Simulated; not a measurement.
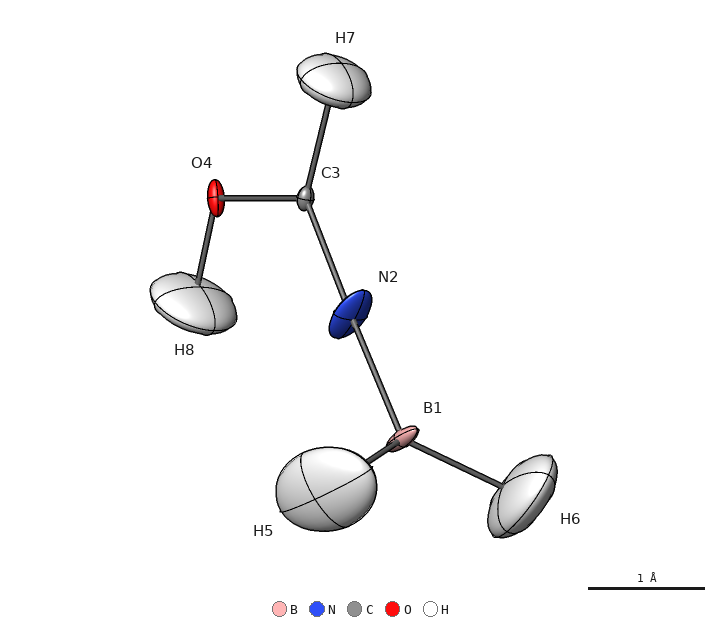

Displacement ellipsoids at the 50 % level, enlarged 1.5 times, from the internal vibrations of the free molecule (harmonic, no overall translation or rotation; no half-axis is drawn under 0.075 Å). Vibrations computed with RKS PBE0-D4/def2-TZVP. Temperature: 298 K.

List U_eq and the three principal root-mean-square amplitudes for each kind of atom.

```
  atom  U_eq (Å²)   rms amplitudes (Å)
    B1     0.0042  0.033, 0.036, 0.101
    N2     0.0071  0.025, 0.077, 0.121
    C3     0.0014  0.027, 0.035, 0.048
    O4     0.0021  0.026, 0.026, 0.070
H5, H6     0.0308  0.084, 0.163, 0.242
    H7     0.0162  0.080, 0.142, 0.149
    H8     0.0216  0.077, 0.168, 0.175
```

The PBE0-D4/def2-TZVP vibrational analysis behind this (8 atoms in its input) needed 2 min of wall time on 2 threads of Arm Neoverse N1. The host was shared, and the program was a development build.
